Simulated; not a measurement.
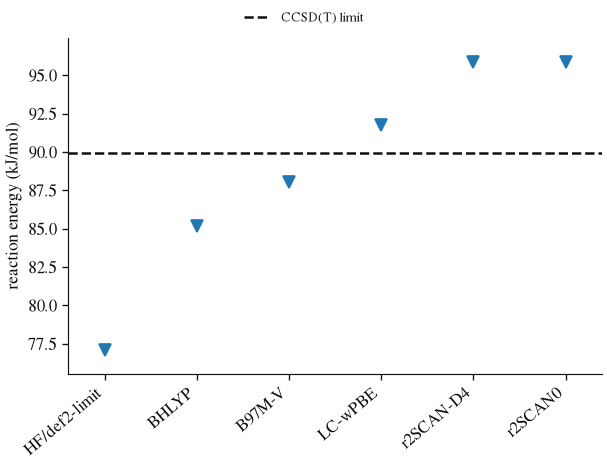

Electronic reaction energy of CH₅NSi (C[Si]N) [singlet] + CH₂ClIO (OC(Cl)I) → C₂H₄ClIO (COC(Cl)I) + SiNH₃ (N[SiH]) [singlet] (SMILES in brackets) at several levels (functionals in def2-TZVPP unless a basis is named), isolated molecules at PBE0-D4 triple-zeta geometries, minima by their frequencies, no zero-point or thermal terms. The line is frozen-core CCSD(T) at the basis limit (MP2 extrapolated from triple and quadruple zeta, plus CCSD(T) less MP2 in a smaller set). No dispersion term is added to BHLYP, LC-wPBE and r2SCAN0. Core potentials past Kr. The limit lies 5.2 kJ/mol from CCSD(T)/def2-TZVPP, so the line itself is uncertain by a part of that.

> Which level comes closest to the line (CCSD(T) limit), and which misses most?

Closest B97M-V (88.0 kJ/mol) and LC-wPBE (91.8 kJ/mol), against 89.9 kJ/mol; farthest HF/def2-limit (77.1 kJ/mol).

> What do zero-point energy and temperature add?

Zero-point change −2.7 kJ/mol; at 298.15 K and 1 bar the CCSD(T) limit plus thermal terms gives an enthalpy of reaction of 86.7 and a free energy of 92.1 kJ/mol (harmonic PBE0-D4 modes, ideal gas).

Known limits of this run: outer-core shells are correlated without core-valence functions, which makes the correlated values less sure; spin-orbit coupling is left out, and with I it can shift these values; one conformer of each flexible molecule.
